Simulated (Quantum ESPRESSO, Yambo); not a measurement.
Related calculations, starting from WO2 (2H monolayer).

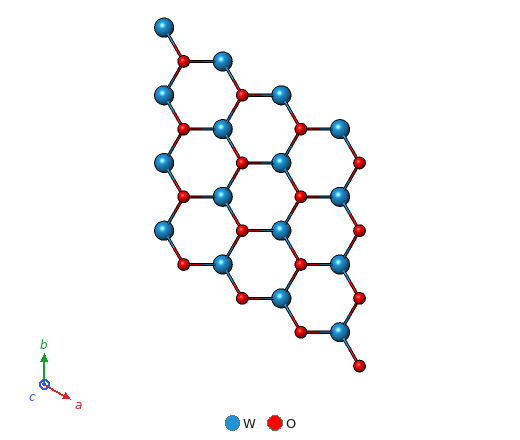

The structure (tungsten blue, oxygen red). 4×4×1 cells are drawn.

The cell holds 3 atoms: 1 W and 2 O. Its edges and angles: a = 2.834 Å, b = 2.834 Å, c = 15.000 Å, α = 90.0°, β = 90.0°, γ = 120.0°. Vacuum lies along c.

```
W O
1.0
     2.83387    0.00000    0.00000
    -1.41693    2.45420    0.00000
     0.00000    0.00000   15.00000
W O
1 2
Direct
  0.33333 0.66667 0.50000
  0.66667 0.33333 0.58230
  0.66667 0.33333 0.41770
```

The structure was relaxed with PBE. The runs that relaxed it are not among those shown. Spin-orbit coupling is left out unless a run names it.

Binding of the lowest exciton below the direct gap on several meshes. Program: Yambo 5.3.0.

```
    run  100 / in-plane k points  binding (eV)
18×18×1                   0.3086         0.850
15×15×1                   0.4444         0.868
  9×9×1                    1.235         1.003
```

Question: Fit the values against 100 / in-plane k points by a straight line and predict the withheld run, 12×12×1 (100 / in-plane k points = 0.6944). How good is the prediction?

Least squares: the means are x = 0.6626 and y = 0.907 eV; Σ(x − x̄)(y − ȳ) = 0.08386 and Σ(x − x̄)² = 0.5, so the slope is 0.1677.

binding: 0.796 +0.1677 x eV, with an r.m.s. residual of 0.002 eV. It predicts 0.913 eV; the run gave 0.910 eV, a miss of −0.003 eV, 2 % of the range of the series. The prediction is good.

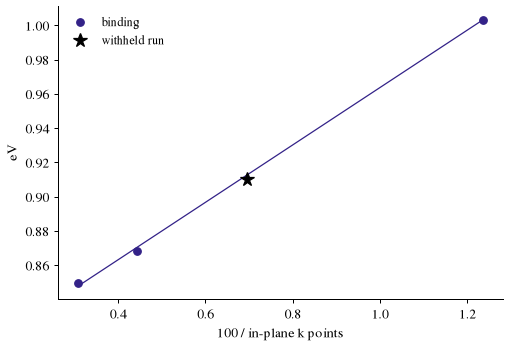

The fit and the withheld run.

The intercept is a rough guide to the converged binding; the curve need not stay straight, and the window of bands is narrow.

Limits: not at the basis limit; no spin-orbit coupling.

Wall times in the study that this comes from, which may hold more runs than are used here (PBE, WO2, 3 atoms, cutoff 72 Ry), all on 4 MPI ranks of Arm Neoverse V2, shared host:

| program | run | k-mesh | bands | wall time |
| --- | --- | --- | --- | --- |
| Quantum ESPRESSO's pw.x | SCF | 12×12×1 | – | 11 s |
| Quantum ESPRESSO's pw.x | states at fixed density | 9×9×1 | 84 | 15 s |
| Quantum ESPRESSO's pw.x | states at fixed density | 12×12×1 | 31 | 6.9 s |
| Quantum ESPRESSO's pw.x | states at fixed density | 15×15×1 | 31 | 9.3 s |
| Quantum ESPRESSO's pw.x | states at fixed density | 18×18×1 | 31 | 13 s |

Each time is that of one step. Some steps read the files of earlier runs, which need not all be listed here.

[Paths, hosts, dates, memory and timing lines, banners, echoed tables and standing remarks are left out of the program output.]

[Logs are printed without paths, hosts, clocks, repeated set-up lines and the standing remarks that a program may print on its own settings, such as how far it seeks lower states.]

[Runs of the session that timed out or met a known fault of the program may be left out.]

[Hosts, paths, dates, database ids (printed as entryN), source tags and the programs' standing remarks are cut or masked in the printed files.]

[This study's Quantum ESPRESSO runs used version 7.5.]
